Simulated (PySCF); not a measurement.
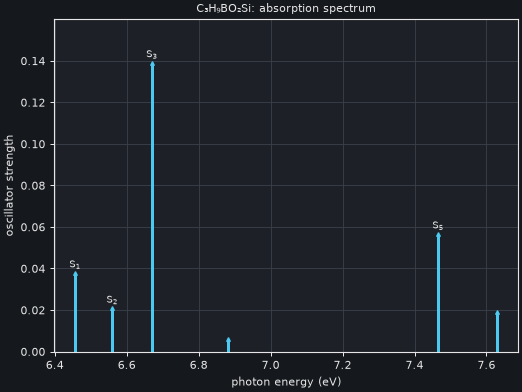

Computed absorption of C₃H₉BO₂Si, SMILES OB(O)[SiH2]C1CC1. Vertical TDDFT excitations, PBE0/def2-SVPD, PySCF 2.14.0, at a GFN2-xTB geometry (no frequency check), gas phase. Only the first 6 singlet excitations are included.

**Does any vertical transition fall in the visible?**

No singlet lies below 3.1 eV (beyond 400 nm), so at this level no vertical transition falls in the visible.

**Where is the lowest singlet, and is it bright?**

S1 lies at 6.46 eV (192 nm) with f = 0.038, mainly HOMO → LUMO+1 (60 %); it is weak.

Note: the tight-binding geometry is rougher than a DFT one and adds to the error; one conformer of a flexible molecule; core orbitals are frozen in the response.

The TDDFT PBE0/def2-SVPD run behind this (16 atoms in its input) took 31 s of wall time on one thread of Arm Neoverse V2, with a peak memory of 0.85 GiB. The host was shared, so the time is rough.
